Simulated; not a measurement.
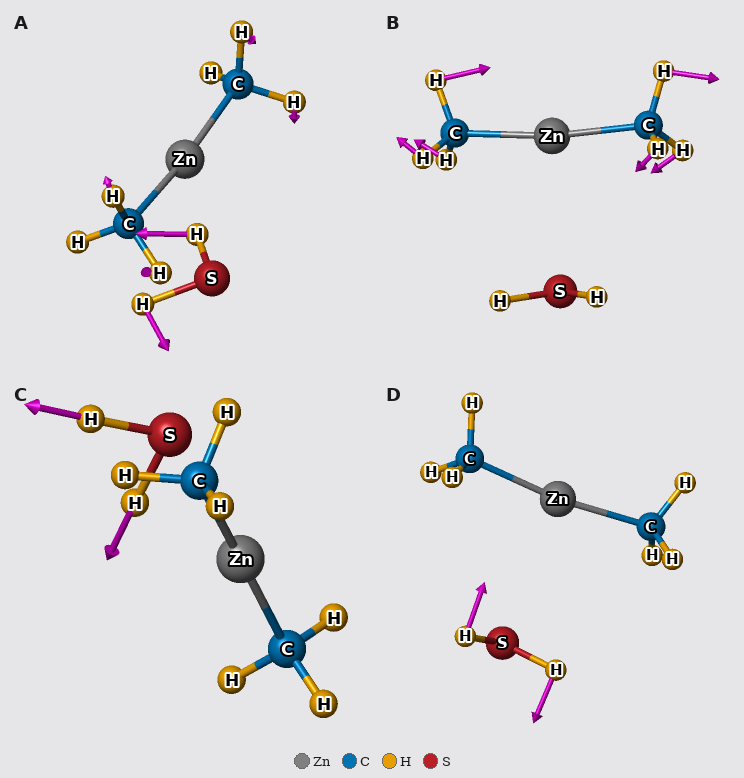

4 normal modes of one molecule or complex, as arrows. Harmonic vibrations computed with RKS PBE0-D4/def2-TZVP at a stationary point of the same level.

Match the panels to the wavenumbers 66 cm⁻¹, 247 cm⁻¹, 639 cm⁻¹, 2722 cm⁻¹.

Answer. A: 66 cm⁻¹
B: 639 cm⁻¹, H–C–Zn bending
C: 2722 cm⁻¹, in-phase stretching of 2 S–H bonds
D: 247 cm⁻¹

The PBE0-D4/def2-TZVP vibrational analysis behind this (12 atoms in its input) took 1.7 min of wall time on 8 threads of Arm Neoverse V2. The host was shared with other jobs. The program was a development build.
